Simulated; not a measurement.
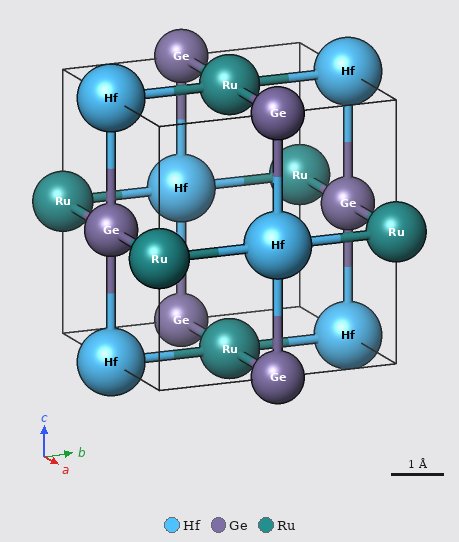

Fig. 1: The structure (ball-and-stick view of the cell 2 times as large as that of the calculation, set on its symmetry axes, seen slightly off an axis). Near neighbours in the crystal (not all of them lie inside the picture): Hf has 2 Ge at 2.67 Å and 2 Ru at 2.52 Å; Ge has 2 Hf at 2.67 Å and 2 Ru at 2.35 Å; Ru has 2 Ge at 2.35 Å and 2 Hf at 2.52 Å.

**Band-structure calculation, with input and output: HfGeRu**

System: HfGeRu (Immm, 3 atoms in the cell).
Method: DFT PBE, scalar-relativistic, plane waves, PAW, no spin polarisation.

The structure was made by a generator, so it may or may not be a known phase.

**The program's output**
```
scf.n_extra_bands = 7 over 28 filled bands (N_el = 56.0): the run solves 35 bands
Engine: dft, x86_64-unknown-linux-gnu
Pseudopotentials: kind: paw
Pseudopotential: Hf, paw, valence charge 26, recommended cutoff 420 eV (normal), Hf.paw
Pseudopotential: Ge, paw, valence charge 14, recommended cutoff 420 eV (normal), Ge.paw
Pseudopotential: Ru, paw, valence charge 16, recommended cutoff 420 eV (normal), Ru.paw
Functional definition: PBE
  parameter kappa = 0.804
  parameter beta = 0.06672455060314922
  exchange = pbe_x(kappa = kappa, mu = beta*pi^2/3)
  correlation = pbe_c(beta = beta)
Crystal: 3 atoms, lattice volume = 63.286 Å³
Basis set: ecut = 420 eV, 1227 PW (Γ), exchange–correlation on 60×60×60 points (8 copies of the dense FFT grid, shifted against one another)
Bands: 35, of which v1, the nominal top of the filled ones, is band 28 counted from 1 (27 counted from 0)
Symmetry: 8 space group operations
Space group: Immm (ITA 71), of the structure as read, at distance tolerance 4.0e-5 Å
k-points: 428 of 2744
Non-local potential: Hf, projectors of the file, l = 0: 3, l = 1: 2, l = 2: 2, l = 3: 3
Non-local potential: Ge, projectors of the file, l = 0: 2, l = 1: 2, l = 2: 3, l = 3: 1
Non-local potential: Ru, projectors of the file, l = 0: 3, l = 1: 2, l = 2: 2, l = 3: 1
PAW form: soft (Blöchl's): semilocal exchange-correlation on the pseudo side does not see the compensation charge
PAW one-centre angular grid: Hf, 590 points (default); XC on 64 Gauss nodes
PAW one-centre angular grid: Ge, 590 points (default); XC on 64 Gauss nodes
PAW one-centre angular grid: Ru, 590 points (default); XC on 64 Gauss nodes
Initial density: superposition of atomic densities (neutral atoms: chi_scale 0, normalization atom), corrected by the library's trained network
Initial wavefunctions: pseudopotential atomic-orbital guess
Functional: x = pbe(κ = 0.804, μ = 0.2195149727645171), c = pbe(β = 0.06672455060314922)
SCF iter   1: F=—  HF=-25894.000073 eV  |F-HF|=—  |Δ(HF+E_count)|=         —  Δρ=8.09e-3  dr2=6.10e-2  ethr=1.77e-3  ⟨swp⟩=5.7  Hψ=51656  notcnv=0  defer=12
preconditioner: auto → Kerker (q_TF=auto, 2.673 Å⁻¹)  [metal: Δε(μ)=0.006 eV  Ē_g=17.132 eV  σ=0.100 eV  W_gap=0.04  n_scr=18 (ndim 8)  ℏωp=31.7 eV  f_vac=0.001  D(μ)=2.28/eV (n_scr^D=16)]
SCF iter   2: F=—  HF=-25893.996158 eV  |F-HF|=—  |Δ(HF+E_count)|=   3.91e-3  Δρ=4.18e-3  dr2=1.65e-2  ethr=1.09e-4  ⟨swp⟩=1.0  Hψ=18406  notcnv=0  defer=21
SCF iter   3: F=—  HF=-25893.993893 eV  |F-HF|=—  |Δ(HF+E_count)|=   2.26e-3  Δρ=6.76e-4  dr2=5.10e-4  ethr=2.94e-5  ⟨swp⟩=2.0  Hψ=16066  notcnv=0  defer=21
SCF iter   4: F=—  HF=-25893.993808 eV  |F-HF|=—  |Δ(HF+E_count)|=   8.49e-5  Δρ=1.44e-4  dr2=1.80e-5  ethr=9.12e-7  ⟨swp⟩=2.1  Hψ=19904  notcnv=0  defer=21
SCF iter   5: F=—  HF=-25893.993816 eV  |F-HF|=—  |Δ(HF+E_count)|=   7.24e-6  Δρ=1.15e-4  dr2=9.90e-6  ethr=3.21e-8  ⟨swp⟩=2.0  Hψ=25846  notcnv=0  defer=21
SCF iter   6: F=—  HF=-25893.993806 eV  |F-HF|=—  |Δ(HF+E_count)|=   9.58e-6  Δρ=3.64e-5  dr2=9.40e-7  ethr=1.77e-8  ⟨swp⟩=2.0  Hψ=25802  notcnv=0  defer=21
SCF iter   7: F=—  HF=-25893.993806 eV  |F-HF|=—  |Δ(HF+E_count)|=   1.75e-7  Δρ=1.38e-5  dr2=1.48e-7  ethr=1.68e-9  ⟨swp⟩=2.0  Hψ=23311  notcnv=0  defer=21
SCF iter   8: F=-25893.993806 eV  HF=-25893.993806 eV  |F-HF|=1.59e-8  |Δ(HF+E_count)|=   8.46e-8  Δρ=7.80e-6  dr2=5.19e-8  ethr=1.79e-10  ⟨swp⟩=11.6  Hψ=98113  notcnv=0
SCF 1 converged in 8 iterations: F = -25893.993806 eV  dr2 = 5.19e-8
  greatest PAW one-centre occupation: 0.999 electrons in one spin orbital (limit 2), on the Ru atom at site 2 (counted from 0), in its partial waves of l = 0
NSCF: frozen V_eff on 158 k-points
NSCF: frozen V_eff on 729 k-points
SCF converged after 8 iterations
Free energy (F): -25893.993806 eV
Harris-Foulkes:  -25893.993806 eV  (|F-HF|=1.59e-8)
Internal energy: -25893.982113 eV  (E = F + TS)
E sigma→0 (E₀):  -25893.987960 eV
Entropy (-TS):   -0.011693 eV (-3.898 meV/atom)
Fermi energy:    14.707782 eV
--- Per-component energies (eV) ---
  E_band       = -355.328930
  E_kinetic    = 1051.267508
  E_local      = -10003.457519  (includes V_loc(G=0)·N_el)
  E_nonlocal   = -480.159932
  E_hartree    = 4377.873470
  E_xc         = -564.970746
  E_vxc        = -568.379362  (∫ρ·V_xc dr)
  E_paw        = -12407.937013  (= ΣΔE_a)
  E_vpaw       = 889.639145  (= ΣTr[D̂ρ^β])
  E_aug_tail   = 0.000132  (compensation charges beyond the density's cutoff)
  E_ewald      = -7866.598012
  E_smearing   = -0.011693  (= −TS)
  E_closure    = -0.000000  (closes the sum)
  Σ components = -25893.993806   (vs F -25893.993806, Δ=0.00e0)
--- Forces (eV/Å), atoms counted from 1 ---
  atom   1  Hf     0.00000000     0.00000000    -0.00000000
  atom   2  Ge     0.00000000     0.00000000    -0.00000000
  atom   3  Ru     0.00000000     0.00000000    -0.00000000
  max |Σ_I F_I| component: 1.18e-28 eV/Å
--- Stress (GPa, compression-positive) ---
        0.012817      -0.000000      -0.000000
       -0.000000       0.028093       0.000000
       -0.000000       0.000000      -0.001318
  P = ⅓ Tr σ = 0.0132 GPa (0.132 kbar)
--- Band table (eV; the first three rows and the last of 428) ---
  k-point 0: bands = ["-57.2301", "-47.9303", "-27.4643", "-27.4457", "-27.0887", "-16.6772", "-16.5205", "-16.4766", "-9.6365", "-9.6058", "-9.5647", "-9.5574", "-9.4952", "2.0544", "2.0565", "2.0782", "2.1100", "2.1109", "2.1625", "2.1673", "4.5453", "10.7710", "11.4504", "11.5691", "12.1892", "12.8859", "15.2952", "15.3061", "15.4558", "15.4941", "17.1688", "18.1708", "18.3024", "18.5594", "20.1952"]
  k-point 1: bands = ["-57.2301", "-47.9304", "-27.4648", "-27.4438", "-27.0888", "-16.6778", "-16.5210", "-16.4828", "-9.6363", "-9.6057", "-9.5628", "-9.5571", "-9.4949", "2.0541", "2.0561", "2.0783", "2.1098", "2.1109", "2.1623", "2.1668", "4.6030", "10.8310", "11.4303", "11.6049", "12.1719", "12.8471", "14.5840", "15.3558", "15.5346", "16.1253", "17.0985", "18.0338", "18.2563", "18.6215", "20.3280"]
  k-point 2: bands = ["-57.2299", "-47.9307", "-27.4662", "-27.4383", "-27.0890", "-16.6795", "-16.5224", "-16.5002", "-9.6360", "-9.6054", "-9.5574", "-9.5562", "-9.4941", "2.0533", "2.0552", "2.0784", "2.1093", "2.1108", "2.1618", "2.1653", "4.7704", "10.9838", "11.3843", "11.6942", "12.1490", "12.7729", "13.7792", "15.5023", "15.7334", "16.7265", "16.8747", "17.7675", "18.0398", "18.7172", "20.3981"]
  k-point 427: bands = ["-57.2299", "-47.9298", "-27.4666", "-27.4487", "-27.0919", "-16.6873", "-16.5353", "-16.4881", "-9.6374", "-9.6023", "-9.5650", "-9.5547", "-9.4919", "2.0518", "2.0582", "2.0806", "2.1045", "2.1142", "2.1637", "2.1673", "5.6641", "10.9784", "12.3306", "12.4096", "12.8804", "12.9262", "13.1281", "13.2087", "13.4961", "15.4177", "17.1699", "17.1822", "18.4059", "18.4928", "19.9743"]
--- Löwdin populations: 3 sites ---
  site symbol       q [e]
     0     Hf     25.4458
     1     Ge     14.2700
     2     Ru     16.1607
  spilling = 0.002205 (of n_electrons = 56.000000)
--- Bader charges: 3 sites ---
  site symbol  charge [e]  shift [e]
     0     Hf      1.4359     0.0002
     1     Ge     -0.4788     0.0003
     2     Ru     -0.9570     0.0001
  estimated error of the sums over rays = 7.9e-4 e
```

**File bader_charges.tsv**
```
# site	symbol	x_ang	y_ang	z_ang	partial_charge_e	electrons	volume_ang3	relative_density_drop	shared_charge_e	partial_wave_shift_e
# quadrature_error_electrons = 7.9e-4
0	Hf	2.3548	0.0000	0.0000	1.43587	70.56413	17.50	-	1.43587	0.00021
1	Ge	0.0000	2.5202	0.0000	-0.47883	32.47883	21.38	-	-0.47883	0.00032
2	Ru	0.0000	0.0000	2.6659	-0.95704	44.95704	24.40	-	-0.95704	0.00010
```

**File populations.tsv**
```
# site	symbol	l	j	q
# orbitals = lowdin
# n_electrons = 56.000000
# spilling = 0.002205
0	Hf	0_5S	-	1.957334
0	Hf	0_6S	-	0.625483
0	Hf	1_5P	-	5.978583
0	Hf	2_5D	-	2.887415
0	Hf	3_4F	-	13.997001
1	Ge	0_4S	-	1.428641
1	Ge	1_4P	-	2.845795
1	Ge	2_3D	-	9.995522
2	Ru	0_4S	-	1.940073
2	Ru	0_5S	-	0.671907
2	Ru	1_4P	-	5.973097
2	Ru	2_4D	-	7.575654
```

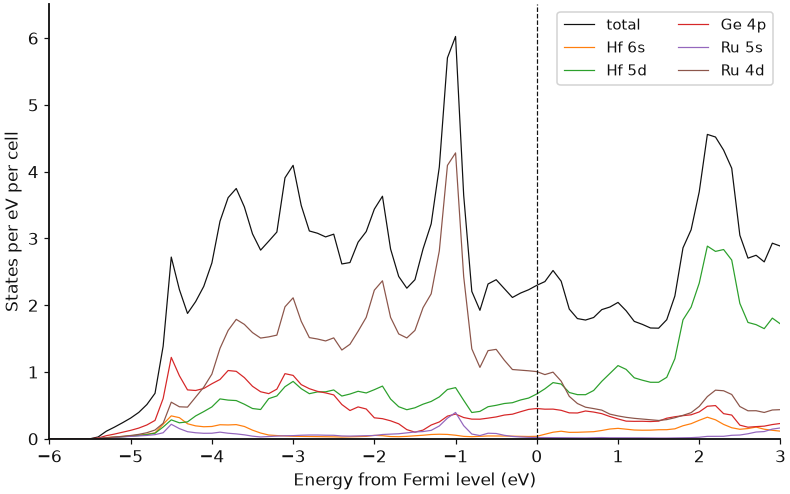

Fig. 2: Density of states (projected on Löwdin-orthogonalised atomic shells), with energies from the Fermi level. There are states at the Fermi level: a metal at this level of theory.

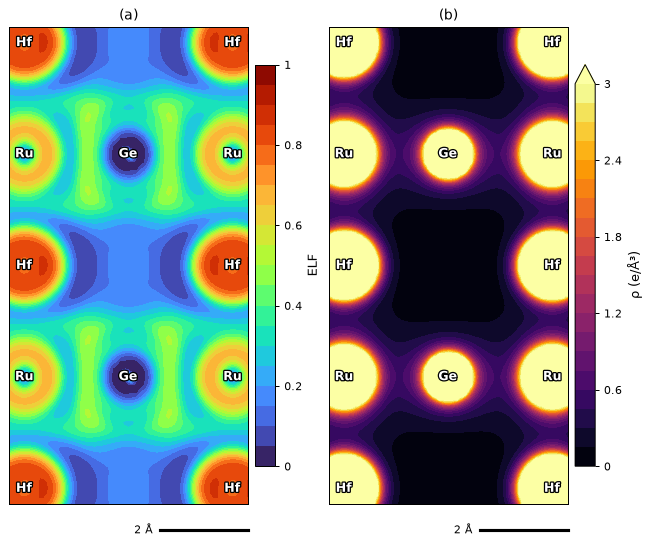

Fig. 3: (a) ELF; (b) valence electron density on the (001) plane of the conventional cell. Atoms in the plane: Hf, Ge and Ru. Ge–Ru (2.35 Å): ρ is about 0.59 e/Å³ halfway; the ELF is about 0.35 at the midpoint (no shared electron pair). Hf–Ru (2.52 Å): ρ at the midpoint is about 0.52 e/Å³; the ELF is about 0.25 at the midpoint; no shared electron pair. Away from the nuclei the density in this plane falls to 0.04 e/Å³ at its lowest. The strong features right at Hf and Ru lie inside the PAW spheres (semicore, d or f shells) and say nothing about bonding. Core electrons are frozen (PAW), so the fields are smoothed inside the atomic spheres.

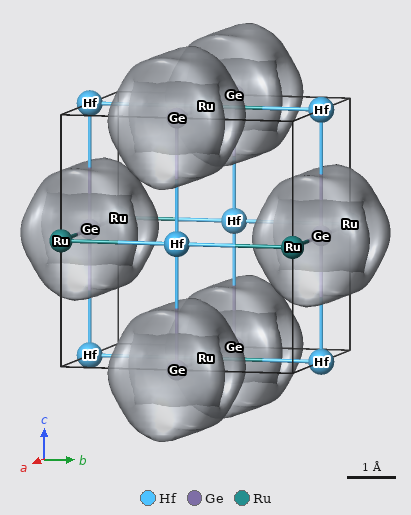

Fig. 4: Isosurface of the ELF at 0.4 (grey), seen slightly off an axis. Core shells and regions of very low density are left out. Sticks mark near contacts. The outline is the cell set on symmetry axes. Along the contacts the grid gives the following. Ge–Ru (2.35 Å): the ELF is about 0.35 at the midpoint (no shared electron pair). Hf–Ru (2.52 Å): the ELF is about 0.25 at the midpoint; no shared electron pair.

This output came from the following input.

**Input file**
```yaml
crystal:
  lattice:
    - [-2.3548056371, 2.5202458856, 2.6659464972]
    - [2.3548056371, -2.5202458856, 2.6659464972]
    - [2.3548056371, 2.5202458856, -2.6659464972]
  atoms:
    - { symbol: Hf, position: [0.0, 0.5, 0.5] }
    - { symbol: Ge, position: [0.5, 0.0, 0.5] }
    - { symbol: Ru, position: [0.5, 0.5, 0.0] }
basis:
  ecutwfc: 420
kpoints:
  mp_grid: { grid: [14, 14, 14] }
  band_path:
    path:
      - [[0.0, 0.0, 0.0], [0.5, 0.5, -0.5], [0.4450506, 0.5549494, -0.4450506]]
      - [[-0.4450506, 0.4450506, 0.4450506], [0.0, 0.0, 0.0], [0.47342048, -0.47342048, 0.47342048]]
      - [[0.52657952, 0.47342048, -0.47342048], [0.5, 0.5, -0.5]]
      - [[0.0, 0.0, 0.0], [0.0, 0.5, 0.0], [0.25, 0.25, 0.25], [0.5, 0.0, 0.0], [0.0, 0.0, 0.0], [0.0, 0.0, 0.5], [0.25, 0.25, 0.25]]
    npoints: 14
hamiltonian:
  xc: pbe
scf:
  occupations: { method: gaussian, width: 0.1 }
  n_extra_bands: 7
output:
  forces: true
  stress: true
  eigenvalues: true
  populations: true
  dos: { projected: true, de: 0.02, nscf_kmesh: { grid: [17, 17, 17] } }
  bader: true
  write_density: true
  write_potential: true
  elf: true
  volumetric_format: npy
```

Launched with:
```bash
dft run input.yaml --threads 1 --pin off --max-ram 2560MiB --backend cpu --events-out ev --progress --plain --runs-dir out
```

**Key numbers**

```json
{"quantity": "outcome", "value": "converged"}
{"quantity": "space group (tolerance 0.01 Å)", "value": "Immm (71)"}
{"quantity": "electrons treated", "value": "56"}
{"quantity": "free energy", "value": "−25893.9938 eV"}
{"quantity": "Fermi energy", "value": "14.708 eV"}
{"quantity": "gap on the k-point mesh", "value": "none (metallic)"}
{"quantity": "pressure", "value": "0.01 GPa"}
{"quantity": "largest force (length of the vector)", "value": "under 0.001 eV/Å"}
{"quantity": "hardware", "value": "1 thread of Intel Xeon @ 2.50GHz (Skylake/Cascade Lake), 128 GiB of memory available, shared host"}
{"quantity": "wall time", "value": "4 min"}
{"quantity": "peak memory", "value": "1.3 GiB"}
```

Spin–orbit coupling is left out, which matters for Hf.
